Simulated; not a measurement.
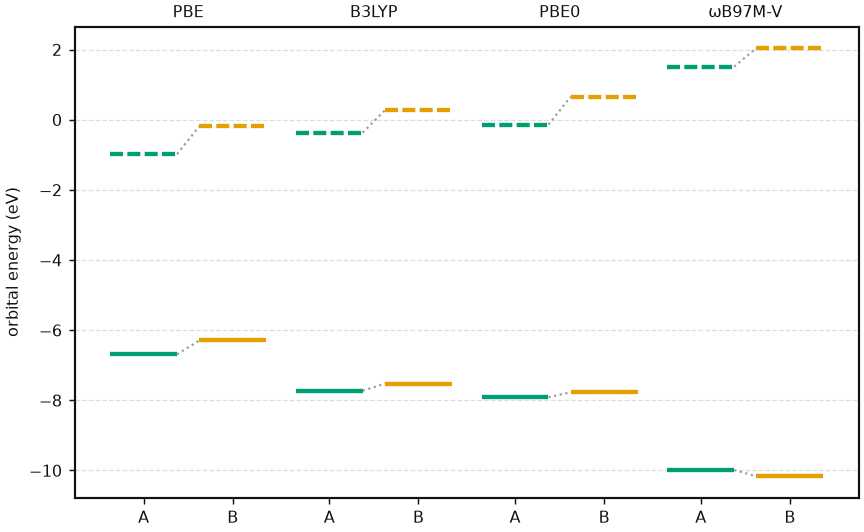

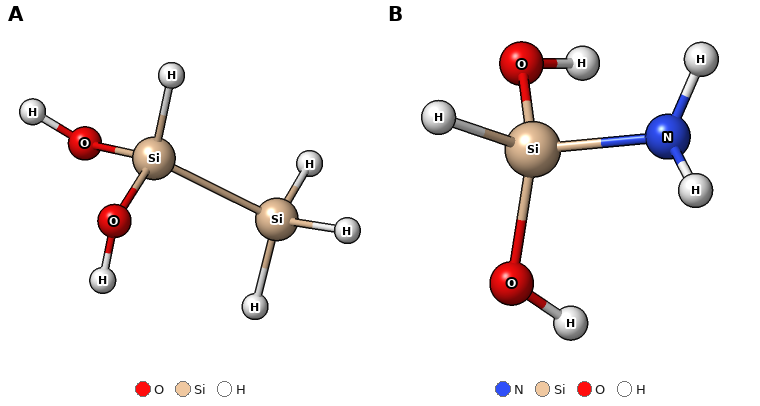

One change: A, Si₂H₆O₂ (SMILES O[SiH](O)[SiH3]), becomes B, SiNH₅O₂ (SMILES N[SiH](O)O). SiH₃ on Si is replaced by NH₂. HOMO (solid) and LUMO (dashed) computed in def2-TZVPP at PBE0-D4/def2-TZVP geometries, both minima by their frequencies, gas phase. Empty levels above zero depend strongly on the basis.

Question: What does the change do to HOMO and LUMO?

Answer: PBE: the HOMO rises by 0.39 eV, the LUMO rises by 0.79 eV, and the separation goes from 5.71 to 6.11 eV. B3LYP: the HOMO rises by 0.20 eV, the LUMO rises by 0.64 eV, and the separation goes from 7.36 to 7.80 eV. PBE0: the HOMO rises by 0.14 eV, the LUMO rises by 0.80 eV, and the separation goes from 7.77 to 8.43 eV. ωB97M-V: the HOMO falls by 0.18 eV, the LUMO rises by 0.53 eV, and the separation goes from 11.50 to 12.21 eV.

Question: Do the functionals agree on the effect?

Answer: Not on every direction; the HOMO shift lies between −0.18 and 0.39 eV and the LUMO shift between 0.53 and 0.80 eV, while the separations themselves differ by up to 6.1 eV between functionals.
